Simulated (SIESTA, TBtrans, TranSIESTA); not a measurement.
# 5 layers of Pt in Cu(100), on the host's in-plane sites (relaxed at zero bias, lead layers held): electron transport, part 2 of 3

A study of how the conductance of 5 layers of Pt in Cu(100), on the host's in-plane sites (relaxed at zero bias, lead layers held) changes with the level of theory. The current runs along the third cell vector; the first and last atoms are layers of the leads.

SIESTA 5.4.2, TranSIESTA 5.4.2 and TBtrans 5.4.2; PBE, numerical atomic orbitals (DZP), PseudoDojo norm-conserving files converted to PSML; other levels are named step by step (the session's first sound run).

So far. Step 2 (Relaxation with the leads held): The path lists 14 of the run's 15 geometries; the energy of the last one is missing from the table. From the first geometry to the last the energy changes by -0.341 eV. Step 3 (The electrode): SIESTA lists orbital radii in bohr. The longest on the lead's atoms, 6.29 bohr, is 3.33 Å, so two such orbitals overlap up to 6.66 Å; the nearest atoms of layers two apart are 9.28 Å apart.

In doubt: a PseudoDojo file used here is known to give poor structures and forces, which bears on pressures, cells, forces and phonons.

## 4. Self-consistent junction, 0 V

This step: PBE, numerical atomic orbitals (DZP), PseudoDojo norm-conserving files converted to PSML; open system by non-equilibrium Green functions (TranSIESTA 5.4.2).

System of this step: 5 layers of Pt in Cu(100), on the host's in-plane sites as built, then relaxed. The cell holds 18 atoms: 13 Cu and 5 Pt. Its edges and angles: a = 2.574 Å, b = 2.574 Å, c = 35.466 Å, α = 90.0°, β = 90.0°, γ = 90.0°. Regions: left electrode layer, 4 atoms (4 Cu); scattering region, 10 atoms (5 Cu and 5 Pt); right electrode layer, 4 atoms (4 Cu). The structure's axis is c.

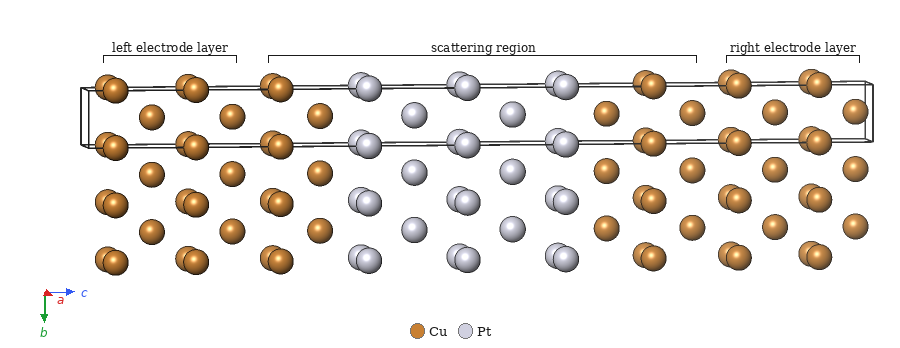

The cell of this step (copper orange, platinum light grey). 1×3×1 cells are drawn. Some periodic images of atoms are drawn too.

Now the junction itself. A periodic cycle gives a start, then the density is found from Green functions with open boundaries, summed on a complex contour that starts below the deepest valence shell.

Contents of DEV.fdf:

```
SystemLabel DEV
NumberOfAtoms 18
NumberOfSpecies 2
%block ChemicalSpeciesLabel
  1 29 Cu
  2 78 Pt
%endblock ChemicalSpeciesLabel
LatticeConstant 1.0 Ang
%block LatticeVectors
  2.573869 0.000000 0.000000
  0.000000 2.573869 0.000000
  0.000000 0.000000 35.466163
%endblock LatticeVectors
AtomicCoordinatesFormat Ang
%block AtomicCoordinatesAndAtomicSpecies
  0.000000 0.000000 0.910000 1
  1.286934 1.286934 2.730000 1
  0.000000 0.000000 4.550000 1
  1.286934 1.286934 6.370000 1
  -0.000001 -0.000000 8.373963 1
  1.286935 1.286934 10.335289 1
  0.000000 0.000000 12.368852 2
  1.286934 1.286934 14.602662 2
  -0.000000 -0.000000 16.825215 2
  1.286934 1.286934 19.045802 2
  -0.000001 -0.000001 21.276687 2
  1.286934 1.286934 23.299674 1
  0.000000 -0.000000 25.242263 1
  1.286935 1.286935 27.175530 1
  0.000000 0.000000 29.096163 1
  1.286934 1.286934 30.916163 1
  0.000000 0.000000 32.736163 1
  1.286934 1.286934 34.556163 1
%endblock AtomicCoordinatesAndAtomicSpecies
XC.Functional GGA
XC.Authors PBE
PAO.BasisSize DZP
PAO.EnergyShift 0.01 Ry
PAO.SplitNorm 0.15
Mesh.Cutoff 300 Ry
ElectronicTemperature 300 K
Spin non-polarized
MaxSCFIterations 200
SCF.MustConverge true
SCF.DM.Tolerance 0.002
SCF.H.Tolerance 0.03 eV
TS.SCF.DM.Tolerance 0.0001
TS.SCF.H.Tolerance 2.205e-04 Ry
SCF.Mixer.Method Pulay
SCF.Mixer.Weight 0.05
SCF.Mixer.History 10
WriteMullikenPop 1
%block kgrid.MonkhorstPack
  10 0 0 0.0
  0 10 0 0.0
  0 0 2 0.0
%endblock kgrid.MonkhorstPack
%block TS.Elecs
  Left
  Right
%endblock TS.Elecs
%block TS.Elec.Left
  HS ELEC.TSHS
  DM-init bulk
  chemical-potential Left
  semi-inf-direction -A3
  electrode-position 1
  bulk true
  Eta 0.0001 eV
  Out-of-core true
  tbt.Out-of-core false
%endblock TS.Elec.Left
%block TS.Elec.Right
  HS ELEC.TSHS
  DM-init bulk
  chemical-potential Right
  semi-inf-direction +A3
  electrode-position end -1
  bulk true
  Eta 0.0001 eV
  Out-of-core true
  tbt.Out-of-core false
%endblock TS.Elec.Right
%block TS.ChemPots
  Left
  Right
%endblock TS.ChemPots
%block TS.ChemPot.Left
  mu V/2
  contour.eq
    begin
      C-Left
      T-Left
    end
%endblock TS.ChemPot.Left
%block TS.Contour.C-Left
  part circle
  from -130.0 eV + V/2 to -10 kT + V/2
  points 40
  method g-legendre
%endblock TS.Contour.C-Left
%block TS.Contour.T-Left
  part tail
  from prev to inf
  points 10
  method g-fermi
%endblock TS.Contour.T-Left
%block TS.ChemPot.Right
  mu -V/2
  contour.eq
    begin
      C-Right
      T-Right
    end
%endblock TS.ChemPot.Right
%block TS.Contour.C-Right
  part circle
  from -130.0 eV - V/2 to -10 kT - V/2
  points 40
  method g-legendre
%endblock TS.Contour.C-Right
%block TS.Contour.T-Right
  part tail
  from prev to inf
  points 10
  method g-fermi
%endblock TS.Contour.T-Right
TS.Elecs.Neglect.Principal true
TS.Contours.Eq.Pole 2.5 eV
%block TS.Contours.nEq
  neq
%endblock TS.Contours.nEq
%block TS.Contour.nEq.neq
  part line
  from -|V|/2 - 5 kT to |V|/2 + 5 kT
  delta 0.02 eV
  method mid-rule
%endblock TS.Contour.nEq.neq
Diag.ParallelOverK true
SaveElectrostaticPotential true
DM.UseSaveDM true
SolutionMethod transiesta
TS.Voltage 0 eV
TS.SCF.dQ.Converge false
TS.Contours.nEq.Eta 0.005 eV
```

Command:

```sh
> OMP_NUM_THREADS=1 mpirun -n 4 siesta DEV.fdf > dzp.scf0.out
```

Log:

```text
[set-up: chosen lines alone; mixer, timer, moment and ruler lines and repeats of a warning are left out throughout]
                           *  WELCOME TO SIESTA  *
reinit: Reading from file DEV.fdf
reinit: System Label: DEV
Semicore shell(s) with  8 electrons included in the valence for Cu
Semicore shell(s) with  8 electrons included in the valence for Pt
# WARNING: This information might be incomplete!
siesta: System type = bulk
initatomlists: Number of atoms, orbitals, and projectors:     18   342   394
redata: Spin configuration                          = none
redata: Mesh Cutoff                                 =   300.0000 Ry
redata: Max. number of SCF Iter                     =      200
Total number of electrons:   337.000000
siesta: k-grid: Number of k-points = 116
Electrode: Left has very few k-points in the semi-infinite direction, at least 20 is recommended.
ts: Voltage                                         =    0.0000 Volts
ts: Electronic temperature                          =  300.000000 K
ts: Solution method                                 =    BTD
ts:           >> Electrodes <<
ts: >> Left
ts:   Semi-infinite direction for electrode         = negative wrt. E3
ts:   Chemical shift                                =    0.000000 eV
ts:   Electronic temperature                        =  300.000000 K
ts:   Bulk H, S in electrode region                 =    T
ts: >> Right
ts:   Semi-infinite direction for electrode         = positive wrt. E3
ts:   Chemical shift                                =    0.000000 eV
ts:   Electronic temperature                        =  300.000000 K
ts:   Bulk H, S in electrode region                 =    T
ts:            >> Residual contour <<
ts:    Number of poles                              =   16
ts:          >> Equilibrium contour <<
 Left principal cell is perfect!
 Right principal cell is perfect!
Attempting to read DM, EDM from TSDE file... Failed...
Attempting to read DM from file... Failed...
transiesta: Initialization run using siesta
InitMesh: MESH = 30 x 30 x 384 = 345600
InitMesh: Mesh cutoff (required, used) =   300.000   323.993 Ry
[...]
iscf     Eharris(eV)        E_KS(eV)     FreeEng(eV)     dDmax    Ef(eV) dHmax(eV)
   scf:    1   -77693.126453   -82458.132543   -82458.213133  3.267507  3.255196875.053065
   scf:    2   461162.723765    85162.559149    85162.537561 37.836413 28.269128**********
   scf:    3  -122713.736496   -81017.712350   -81017.739249 38.196665  4.206785**********
   scf:    4   -82711.668452   -83658.914275   -83658.954356  1.315528  3.276182625.505317
   scf:    5   -84581.600200   -84452.688165   -84452.736394  0.450186  2.973082269.586170
[... further lines left out ...]
ts-scf:  198   -90689.325732   -88201.935600   -88201.935600387.125116 -2.012441546.349890
ts-q:   192.580    75.651     0.918    75.651    -9.114 -0.965E+00
ts-scf:  199   -88947.385770   -88605.026410   -88605.026410 39.193286 -2.012441497.183985
ts-q:   194.922    75.651     0.976    75.651   -16.255 -0.571E+01
ts-scf:  200   -84173.071132   -86451.297782   -86451.297782294.901770 -2.012441717.921642
SCF_NOT_CONV: SCF did not converge in maximum number of steps (required).
[...]
Stopping Program from Node:    2
```

It took 27 min on 4 MPI ranks of Arm Neoverse V1, shared host; peak memory 0.95 GiB.

The run stopped without converging, so none of its numbers is a property of the system.

The cycle did not converge within its cap.

## 5. The junction at zero bias, case periodic cell

This step: PBE, numerical atomic orbitals (DZP), PseudoDojo norm-conserving files converted to PSML; periodic run of the junction (SIESTA 5.4.2).

Changed here: periodic cell. A periodic run needs no contour and no self-energies in its cycle; at zero bias it agrees with the open one where the leads screen well.

Changes to DEV.fdf since step 4:

```diff
@@ -44,6 +44,4 @@
 SCF.MustConverge true
-SCF.DM.Tolerance 0.002
-SCF.H.Tolerance 0.03 eV
-TS.SCF.DM.Tolerance 0.0001
-TS.SCF.H.Tolerance 2.205e-04 Ry
+SCF.DM.Tolerance 0.0001
+SCF.H.Tolerance 0.001 eV
 SCF.Mixer.Method Pulay
@@ -141,5 +139,3 @@
 DM.UseSaveDM true
-SolutionMethod transiesta
-TS.Voltage 0 eV
-TS.SCF.dQ.Converge false
-TS.Contours.nEq.Eta 0.005 eV
+SolutionMethod diagon
+TS.HS.Save true
```

Command:

```sh
> OMP_NUM_THREADS=1 mpirun -n 4 siesta DEV.fdf > periodic.scf0.out
```

Log:

```text
[...]
initatomlists: Number of atoms, orbitals, and projectors:     18   342   394
siesta: k-grid: Number of k-points = 116
Attempting to read DM from file... Failed...
InitMesh: MESH = 30 x 30 x 384 = 345600
[...]
iscf     Eharris(eV)        E_KS(eV)     FreeEng(eV)     dDmax    Ef(eV) dHmax(eV)
[...]
scf:   36   -84819.913623   -84819.913621   -84819.941825  0.000139 -1.361914  0.003002
   scf:   37   -84819.913627   -84819.913624   -84819.941826  0.000156 -1.361600  0.003508
   scf:   38   -84819.913628   -84819.913626   -84819.941827  0.000078 -1.361618  0.001076
   scf:   39   -84819.913627   -84819.913627   -84819.941827  0.000028 -1.361593  0.000844
[...]
SCF Convergence by DM+H criterion
max |DM_out - DM_in|         :     0.0000283820
max |H_out - H_in|      (eV) :     0.0008436251
SCF cycle converged after 39 iterations
siesta:         Total =  -84819.913627
siesta:         Fermi =      -1.361593
Job completed
```

Elapsed: 3.5 min, on 4 MPI ranks; peak memory 0.95 GiB.

Counted from each run's Fermi level, the end layer's on-site energies lie 0.066 eV from those of the bulk electrode, a step that scatters a little.

## 6. T(E) at 0 V

This step: PBE, numerical atomic orbitals (DZP), PseudoDojo norm-conserving files converted to PSML; Hamiltonian of the periodic cell between leads' self-energies (TBtrans 5.4.2).

With the Hamiltonian fixed, the transmission follows on an energy grid along the real axis; no further self-consistency is needed.

Contents of TBT.fdf:

```
TS.Voltage 0 eV
TBT.HS DEV.TSHS
%block TBT.k
  20 0 0 0.0
  0 20 0 0.0
  0 0 1 0.0
%endblock TBT.k
%block TBT.Contour.line
  from -0.62 eV to 0.62 eV
  delta 0.04 eV
  method mid-rule
%endblock TBT.Contour.line
TBT.T.Bulk true
TBT.DOS.Gf true
TBT.T.Eig 0
TBT.Elecs.Eta 0.0001 eV
%include DEV.fdf
```

Command:

```sh
> OMP_NUM_THREADS=1 mpirun -n 4 tbtrans TBT.fdf > periodic.tbt0.out
```

Log:

```text
[set-up: chosen lines alone; mixer, timer, moment and ruler lines and repeats of a warning are left out throughout]
                           *  WELCOME TO TBtrans  *
reinit: Reading from file TBT.fdf
reinit: System Label: DEV
tbt: Number of transport k-points = 202
tbt: Electronic temperature (reference)             =  300.0000 K
tbt: No applied bias
tbt:           >> Electrodes <<
tbt: >> Left
tbt:   Chemical shift                               =    0.000000 eV
tbt:   Electronic temperature                       =  300.000000 K
tbt:   Electrode self-energy imaginary Eta          =  0.1000E-03 eV
tbt: >> Right
tbt:   Chemical shift                               =    0.000000 eV
tbt:   Electronic temperature                       =  300.000000 K
tbt:   Electrode self-energy imaginary Eta          =  0.1000E-03 eV
ts:              >> TBtrans contour <<
 Left principal cell is perfect!
 Right principal cell is perfect!
Region (10): [A]-device
  [ 5 -- 14 ]
  [ 1 -- 4 ]
  [ 5 -- 8 ]
  [ 15 -- 18 ]
  [ 11 -- 14 ]
Region (4): [TRI] device region
tbt: [memory] sum of electrode and sparse: 6.313 MB
tbt: Estimated file size of DEV.TBT.nc: 8.252 MB
[...]
Currents (ensure entire Fermi function window):
Left -> Right, V [V] / I [A]:  0.00000     V /  0.00000     A
Left -> Right, V [V] / P [W]:  0.00000     V /  0.00000     W
```

Elapsed: 85 s, on 4 MPI ranks; peak memory 0.18 GiB.

This step gave:

```yaml
transmission_at_the_fermi_level: 0.5718
open_channels_of_the_lead: 0.8922
conductance: 0.5737 G₀
conductance_per_area: 6.71e14 S/m²
```

One spin. The transmission by energy, zero at the Fermi level:

```
energy (eV)  transmission
     -0.600         0.497
     -0.520         0.556
     -0.400         0.528
     -0.360         0.553
     -0.320         0.537
     -0.240         0.538
     -0.120         0.571
     -0.040         0.602
      0.000         0.572
      0.040         0.560
      0.120         0.509
      0.240         0.560
      0.280         0.571
      0.320         0.553
      0.400         0.555
      0.520         0.571
      0.600         0.553
```

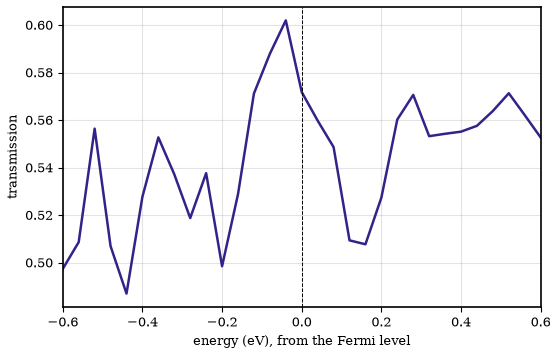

Transmission, plotted against energy.

At the mean Fermi level; k in fractions of b1, b2. Transmission by k, the first 40 of 202 rows:

```
   k1    k2  weight         t
-0.45     0   0.005    0.4787
 -0.4     0   0.005    0.1059
-0.35     0   0.005     0.943
 -0.3     0   0.005     0.976
-0.25     0   0.005    0.9866
 -0.2     0   0.005    0.9996
-0.15     0   0.005    0.9077
 -0.1     0   0.005    0.5933
-0.05     0   0.005    0.9866
    0     0  0.0025    0.3706
  0.5     0  0.0025   1.58e-9
-0.45  0.05   0.005    0.4332
 -0.4  0.05   0.005    0.9973
-0.35  0.05   0.005    0.8829
 -0.3  0.05   0.005    0.9388
-0.25  0.05   0.005     0.987
 -0.2  0.05   0.005    0.9985
-0.15  0.05   0.005    0.9366
 -0.1  0.05   0.005    0.5446
-0.05  0.05   0.005    0.9047
    0  0.05   0.005    0.9866
 0.05  0.05   0.005    0.9047
  0.1  0.05   0.005    0.5446
 0.15  0.05   0.005    0.9366
  0.2  0.05   0.005    0.9985
 0.25  0.05   0.005     0.987
  0.3  0.05   0.005    0.9388
 0.35  0.05   0.005    0.8829
  0.4  0.05   0.005    0.9973
 0.45  0.05   0.005    0.4332
  0.5  0.05   0.005  1.39e-11
-0.45   0.1   0.005   0.08724
 -0.4   0.1   0.005    0.5455
-0.35   0.1   0.005    0.9725
 -0.3   0.1   0.005    0.9418
-0.25   0.1   0.005    0.9106
 -0.2   0.1   0.005     0.892
-0.15   0.1   0.005    0.8508
 -0.1   0.1   0.005    0.7564
-0.05   0.1   0.005    0.5446
```

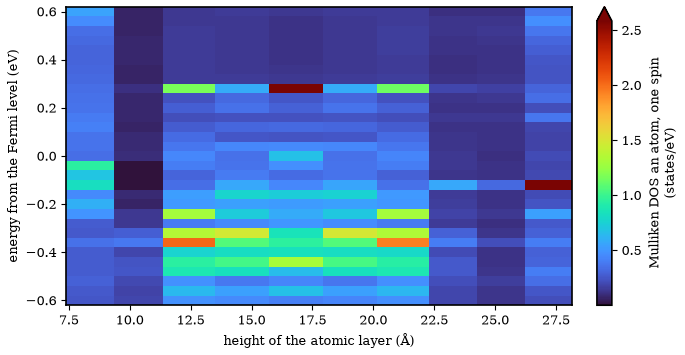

Mulliken DOS an atom, one spin over height of the atomic layer and energy from the Fermi level.

One spin. Open channels of the lead against energy, zero at the Fermi level:

```
energy (eV)  open channels of the lead
     -0.600                      0.832
     -0.520                      0.852
     -0.440                      0.862
     -0.400                      0.882
     -0.320                      0.882
     -0.240                      0.882
     -0.160                      0.852
     -0.120                      0.892
     -0.040                      0.912
      0.000                      0.892
      0.040                      0.892
      0.120                      0.912
      0.160                      0.912
      0.240                      0.912
      0.320                      0.952
      0.400                      0.952
      0.440                      0.952
      0.520                      0.952
      0.600                      0.972
```

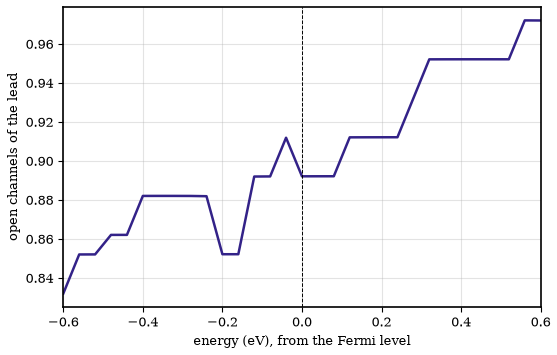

Open channels of the lead against energy.

One spin; device region. The density of states, device by energy, zero at the Fermi level; read off at these points:

```
energy (eV)  density of states, device (states/eV)
     -0.600                                   3.19
     -0.480                                   5.38
     -0.440                                   6.43
     -0.360                                   8.78
     -0.320                                   7.76
     -0.240                                   6.07
     -0.200                                   3.78
     -0.120                                   7.21
     -0.080                                   2.80
      0.000                                   3.12
      0.080                                   2.26
      0.200                                   2.45
      0.280                                   8.06
      0.320                                   1.60
      0.480                                   1.62
      0.600                                   1.92
```

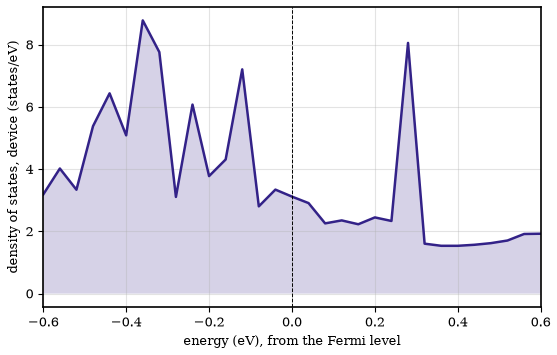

Density of states, device, plotted against energy.

The conductance is 0.574 G0. The layers next to the electrodes carry up to 3.5 times the density of states of their neighbours, as a mean over the energy window, which a clean join to the bulk electrodes would not give, so these densities of states aren't the junction's own. In two junctions of this kind that were run again with their own Hamiltonian in the electrode layers, the excess vanished and the conductance moved by 4 and 5 % (one of them with a smaller broadening too); single k-points can move more. By hand: With G0 = 2e²/h = 77.48 µS, G = 0.574 × 77.48 µS = 44.4 µS, a resistance of 22.5 kΩ a cell. Per area that is a resistance of 0.00149 Ω µm², or 0.537 fΩ m² once the contact resistance of the lead's 0.8969 channels (thermal mean) is taken off.

## 7. The junction at zero bias, case basis SZP, periodic cell

This step: PBE, numerical atomic orbitals (SZP), PseudoDojo norm-conserving files converted to PSML; periodic run of the junction (SIESTA 5.4.2).

Changed here: basis SZP, periodic cell. A smaller basis is cheaper as a rule and a larger one more complete; the conductance shows what that is worth. The electrode was run again at this level first.

Changes to DEV.fdf since step 5:

```diff
@@ -36,3 +36,3 @@
 XC.Authors PBE
-PAO.BasisSize DZP
+PAO.BasisSize SZP
 PAO.EnergyShift 0.01 Ry
```

Command:

```sh
> OMP_NUM_THREADS=1 mpirun -n 4 siesta DEV.fdf > szp.scf0.out
```

Log:

```text
[...]
initatomlists: Number of atoms, orbitals, and projectors:     18   234   394
siesta: k-grid: Number of k-points = 116
Attempting to read DM from file... Failed...
InitMesh: MESH = 30 x 30 x 384 = 345600
[...]
iscf     Eharris(eV)        E_KS(eV)     FreeEng(eV)     dDmax    Ef(eV) dHmax(eV)
[...]
scf:   37   -84814.653934   -84814.653932   -84814.680650  0.000062 -1.454247  0.002352
   scf:   38   -84814.653935   -84814.653934   -84814.680651  0.000019 -1.454166  0.002002
   scf:   39   -84814.653929   -84814.653931   -84814.680651  0.000029 -1.454376  0.002044
   scf:   40   -84814.653930   -84814.653931   -84814.680651  0.000016 -1.454404  0.000974
[...]
SCF Convergence by DM+H criterion
max |DM_out - DM_in|         :     0.0000159140
max |H_out - H_in|      (eV) :     0.0009741197
SCF cycle converged after 40 iterations
siesta:         Total =  -84814.653931
siesta:         Fermi =      -1.454404
Job completed
```

Wall time 95 s (4 MPI ranks); peak memory 0.85 GiB.

Counted from each run's Fermi level, the end layer's on-site energies lie 0.083 eV from those of the bulk electrode, a step that scatters a little. The largest force on an atom between the electrode layers is 0.30 eV/Å.

(Part 2 of 3 ends here.)

[Logs are printed without paths, hosts, clocks, repeated set-up lines and the standing remarks that a program may print on its own settings, such as how far it seeks lower states.]

[Hosts, paths, dates, database ids (printed as entryN), source tags and the programs' standing remarks are cut or masked in the printed files.]

[The hand estimate by Mott's formula is printed only where it lies within 25 % of the full integral.]
